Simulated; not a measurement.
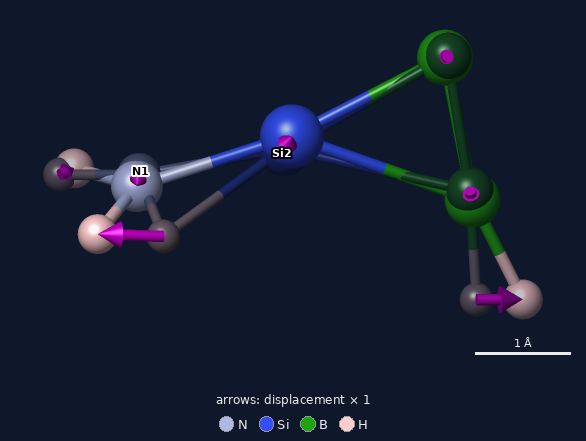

This is a relaxation of B$_{2}$SiNH$_{3}$. The starting structure is drawn faded, the final one solid; purple arrows show the displacements, at their true length. The two geometries are superimposed by the best rigid fit.

Style: ball-and-stick. Shown face on.

All numbers below come from RKS PBE-D4/def2-SVP. Settings: force threshold 0.03 eV/Å; at most 250 steps.

Question: Which element moves most?

Answer: Hydrogen: up to 0.71 Å, against 0.23 Å for silicon.

Question: What happened in the run?

Answer: The largest move after the best rigid fit is that of an H atom, 0.71 Å. Largest moves by element: H 0.71 Å, Si 0.23 Å, N 0.16 Å, B 0.16 Å. Near-neighbour distances that change, for instance: H–Si 1.783 → 2.430 Å, B–Si 2.005 → 1.813 Å, N–Si 1.557 → 1.714 Å, B–B 1.481 → 1.570 Å. Bond angles that change, for instance: Si–N–H 84.9° → 123.3°, Si–B–H 105.8° → 136.7°, Si–N–H 141.4° → 123.3°. The energy falls by 47.3 kcal/mol in 6 accepted moves (7 points after the start). Largest force component: 9.4 eV/Å at the start, 0.023 eV/Å at the end. The line search rejected the trial step at point 5 of the run, counted from 0.

Time and hardware: the run behind this (7 atoms in its input) needed 10 s of wall time on 2 threads of Arm Neoverse V1. Command: `dft run in.yaml --threads 2 --pin off --events-out ev --progress --plain --max-ram 4352MiB`. The host was shared, and the program was a development build.
